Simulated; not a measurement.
This input was run:

```
crystal:
  lattice:
    - [-0.061293, 4.296018, 0.0696]
    - [4.322965, -0.061293, 0.022237]
    - [2.10313, 2.030643, -5.194116]
  atoms:
    - { symbol: Pr, position: [0.109038, 0.170606, 0.742575] }
    - { symbol: Cu, position: [0.541069, 0.58008, 0.952248] }
    - { symbol: Ga, position: [0.918333, 0.417982, 0.214282] }
    - { symbol: Ga, position: [0.757318, 0.826103, 0.50655] }
kpoints:
  mp_grid: { grid: [5, 5, 4], shift: [0.5, 0.5, 0.5] }
magnetization:
  spin_polarized: false
scf:
  occupations: { method: fermi_dirac, width: 0.0764 }
  lower_state_search: "off"
  max_iter: 200
hamiltonian:
  pseudopotentials: { kind: paw }
  xc: r2scan
basis:
  ecutwfc: 500
  fft_grid_basis: typed
output:
  forces: true
  stress: true
  eigenvalues: true
  bader: true
  populations: true
  elf: true
  write_potential: true
  volumetric_format: npy
  dos:
    e_range: [-12, 8]
    de: 0.05
    projected: { site_lists: { Cu: [Cu], Ga: [Ga], Pr: [Pr] } }
checkpoint:
  read: saved_state
```

What Bader charges does it give?

The Bader charges are Pr +1.48 e, Ga from −0.52 to −0.42 e and Cu −0.53 e. Summed over the cell, Pr gives up most (1.5 e) and Ga takes most (0.9 e). Ga has the largest basins, 25.5 Å³ on average, and Cu the smallest, 22.4 Å³.

The open f shell carries no moment in this run, so this isn't likely the ground state. The atoms aren't at rest in this cell (largest force 1.2 eV/Å), so the relaxed material can differ. Spin-orbit coupling is left out, which matters for Pr.

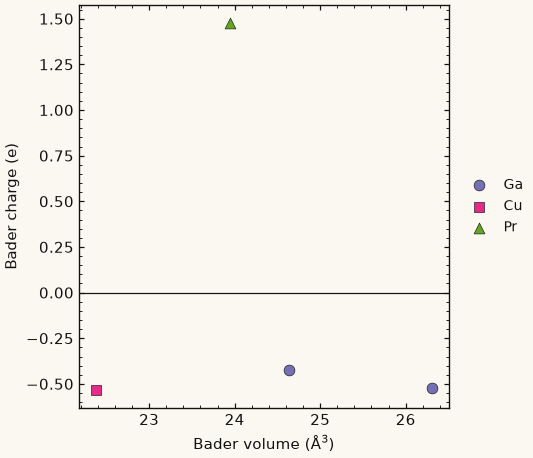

Bader charges of the atoms (positive: electrons lost), against the volumes of their basins.

Figure made from data computed with an electronic-structure code.

The run behind this (4 atoms in its input) took 3.1 min (wall time) on one thread (processor not recorded). The program was a development build.
